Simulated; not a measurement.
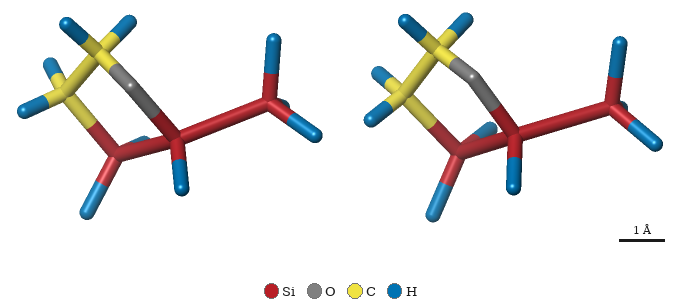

Two geometries of C2H10OSi3, drawn at one scale. One is the start of a relaxation, the other its converged end. The picture is a stick view, seen at a tilt.

Method: RKS PBE0-D4/STO-3G. Settings: no spin polarisation; force threshold 0.015 eV/Å; at most 40 steps.

Question: Which geometry has the lower energy?

Answer: The left one is the relaxed one. The run was meant to prepare an end point of a later path (torsion) calculation, from a guessed geometry; whether the relaxed structure still is that end point isn't judged here. The energy falls by 23.0 kcal/mol in 9 geometry steps. Largest force component: 5.1 eV/Å at the start, 0.014 eV/Å at the end. An H atom moves most after the best rigid fit: 0.34 Å. Largest moves by element: H 0.34 Å, O 0.24 Å, Si 0.13 Å, C 0.11 Å. Near-neighbour distances that change, for instance: C–O 1.347 → 1.456 Å, Si–Si 2.326 → 2.242 Å, H–Si 1.511 → 1.444 Å, O–Si 1.691 → 1.746 Å. Among the angles between lasting bonds that change: Si–O–C 117.8° → 108.5°, O–C–H 113.9° → 106.3°, Si–Si–Si 109.3° → 116.1°.

Limits of the set-up: STO-3G is a minimal basis, so the numbers are rough.

Timing: the PBE0-D4/STO-3G relaxation behind this (16 atoms in its input) needed 84 s on one thread of Arm Neoverse N1. The command was `dft run input.yaml --threads 1 --pin off --max-ram 2048MiB --backend cpu --events-out ev --progress --plain --runs-dir out`. The host was shared with other jobs. The program was a development build.
